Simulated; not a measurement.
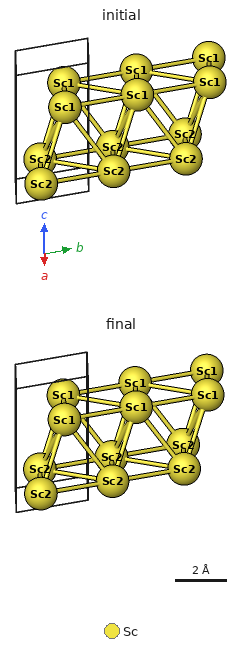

The structure of crystalline Sc (built on the hcp type) before (top) and after (bottom) a relaxation, at one scale.

A ball-and-stick model of the cell of the calculation, repeated 2 × 3 × 1 with one cell outlined, seen from a free direction.

All numbers below come from an electronic-structure code, DFT PBEsol, scalar-relativistic, plane waves, PAW. Settings: plane-wave cutoff 600 eV; k-point mesh 14 × 14 × 8; occupations gaussian; smearing width 0.05 eV; no spin polarisation; cell and atoms relaxed; force threshold 0.01 eV/Å; at most 60 steps.

### Summarise the run.

The atoms keep their places relative to the cell (all moves are under 0.005 Å). Cell: a = b 3.310 → 3.274 Å (−1.1 %), c 5.276 → 5.085 Å (−3.6 %). Volume −5.7 %. Near-neighbour distances that change, for instance: Sc1–Sc2 3.258 → 3.168 Å, Sc1–Sc1 3.310 → 3.274 Å. The space group stays P6_3/mmc (No. 194). After 2 accepted moves (3 points after the start) the energy has fallen by 16.3 meV per atom. All forces vanish by symmetry, so only the cell relaxes. Pressure: −2.96 GPa at the start and 0.01 GPa at the end. At 1 point the geometry stayed and the basis and grid were re-selected for the new cell (energy shift of less than 0.05 meV per atom at most each time).

Timing: the PBEsol cell relaxation behind this (2 atoms in its input) took 11 s of wall time on 4 threads (processor not recorded). The program was a development build.
